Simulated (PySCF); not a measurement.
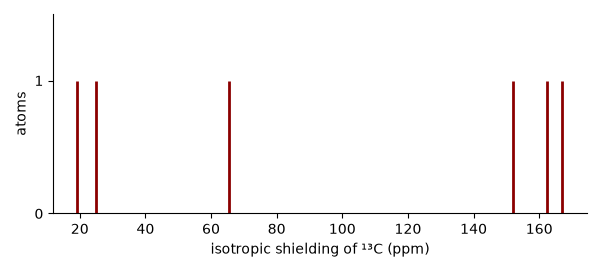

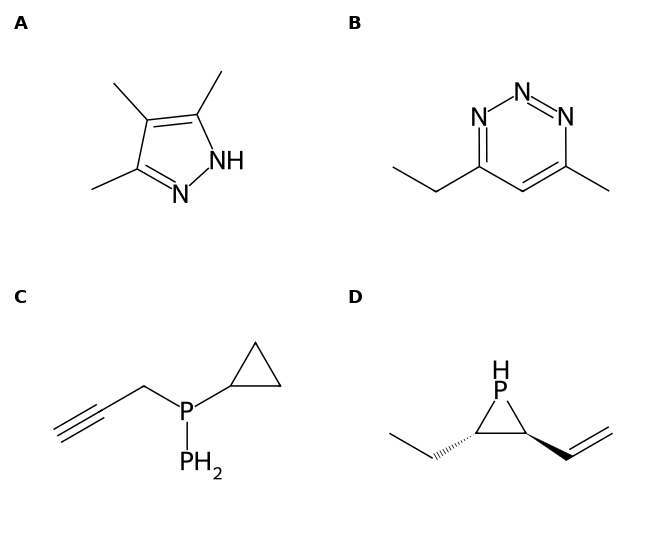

The sticks are computed shieldings of one of the molecules, for one fixed geometry (GFN2-xTB) with near-equal lines merged to their mean. Low shielding means a high chemical shift. Method: GIAO PBE0/pcSseg-1 NMR shielding, non-relativistic, gas phase (PySCF 2.14.0).

### Match the spectrum to a structure.

B, `CCc1cc(C)nnn1`. Its 6 C atoms give lines at 19.3, 25.0, 65.5, 152.0, 162.5, 167.1 ppm.

The geometry is semi-empirical. Around P such bond lengths and angles can be off by a tenth of an ångström or more and by several degrees, and values that hang on the shape move with them.

Time and hardware: 4 timed runs behind this (PBE0/pcSseg-1 NMR shielding; inputs of 18 atoms) took 63 s to 1.7 min of wall time each, on one thread (processor not recorded).
